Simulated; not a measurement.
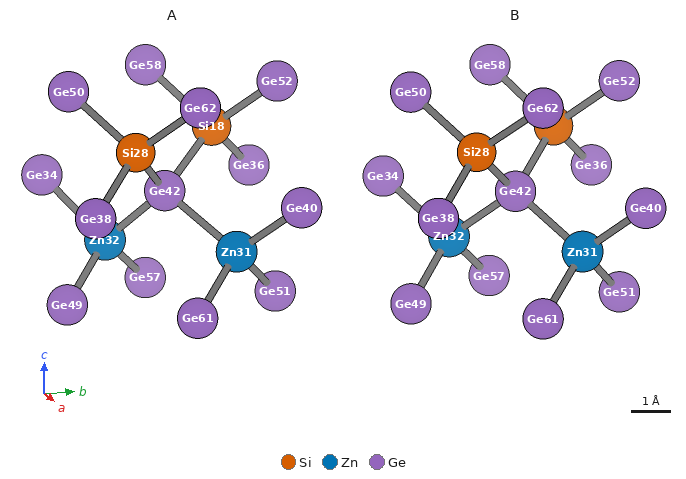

Two geometries of a defect cell of composition Si30Zn2Ge32, drawn at one scale. One is the start of a relaxation, the other its converged end. Style: ball-and-stick. Shown: the atoms within 4.2 Å of the atom that moves most (axes of the cell of the calculation (origin shifted)), slightly off an axis.

Theory: DFT, PBEsol, PAW, plane waves. Settings: plane-wave cutoff 420 eV; k-point mesh 1 × 1 × 1; mesh shifted by (0.25, 0.25, 0.25); no spin polarisation; atoms relaxed in a fixed cell; force threshold 0.03 eV/Å; at most 80 steps.

**Which of the two is the end point?**

Structure A is the relaxed one. The energy falls by 0.644 eV per cell of the calculation in 4 geometry steps. Largest force component: 0.94 eV/Å at the start, 0.0084 eV/Å at the end. The atom that moves furthest is Ge42 (0.23 Å along [−1 −1 0]). By element the largest moves are Ge 0.23 Å, Zn 0.10 Å, Si 0.08 Å. The lattice vectors keep their values. Some distances before and after: Zn31–Ge42 2.424 → 2.546 Å, Zn32–Ge42 2.417 → 2.312 Å, Si18–Ge58 2.378 → 2.426 Å, Si28–Ge50 2.387 → 2.426 Å. Among the angles between lasting bonds that change: Ge34–Zn32–Ge42 109.7° → 101.5°, Si18–Ge42–Zn32 109.3° → 116.9°, Ge42–Si18–Ge58 111.1° → 104.5°.

Run time: the PBEsol relaxation behind this (64 atoms in its input) took 7.4 s (wall time) on one NVIDIA GB300 GPU, with 8 threads of Arm Neoverse V2. Command: `dft run in.yaml --threads 8 --pin off --max-ram 118750MiB --runs-dir r --events-out ev --progress --plain --backend cuda --devices 0,`. The host was shared, so the time is rough. The program was a development build.
